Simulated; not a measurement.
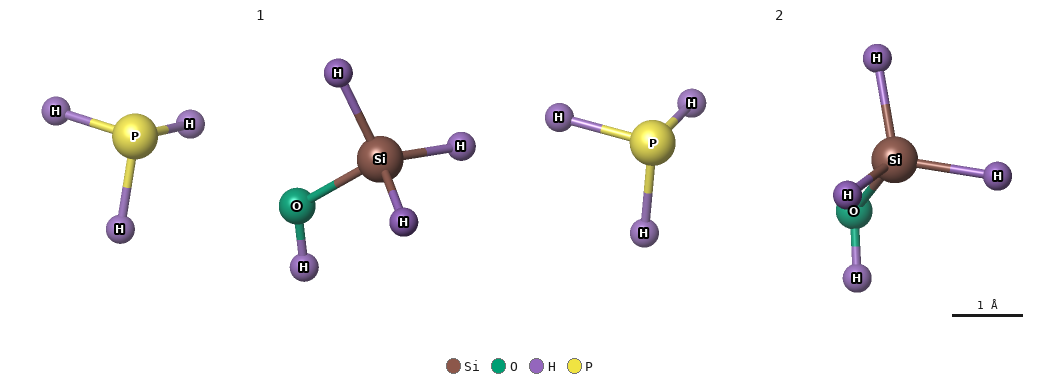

Two geometries of SiPH7O (coarse preliminary run), drawn at one scale. One is the start of a relaxation, the other its converged end. A ball-and-stick model, seen at a tilt.

The calculation used RKS PBE-D4/def2-SVP. Set-up: force threshold 0.03 eV/Å; at most 250 steps.

Q: Which of the two is the end point?

A: Structure 2 is the relaxed one. The largest move after the best rigid fit is that of an H atom, 1.15 Å. Largest moves by element: H 1.15 Å, O 0.86 Å, P 0.27 Å, Si 0.15 Å. Some distances before and after: O–P 2.657 → 3.073 Å, H–P 1.390 → 1.445 Å, O–Si 1.637 → 1.690 Å, H–Si 1.451 → 1.497 Å. Among the angles between lasting bonds that change: Si–O–H 120.1° → 114.6°, H–Si–H 113.5° → 109.3°, O–Si–H 108.7° → 112.4°. The energy falls by 34.4 kJ/mol in 25 accepted moves (28 points after the start). Largest force component: 1.7 eV/Å at the start, 0.019 eV/Å at the end. The line search rejected the trial steps at points 15, 18, 19 of the run. The forces were under the threshold at step 12, but the run went on from there.

Limits of the set-up: the start holds two separate molecules, 2.7 Å apart at their closest, whose relative position is a soft coordinate.

The run behind this (10 atoms in its input) took 18 s of wall time on 4 threads of Arm Neoverse V2. Launch command: `dft run in.yaml --threads 4 --pin off --events-out ev --progress --plain --max-ram 9574MiB`. The host was shared, so the time is rough. The program was a development build.
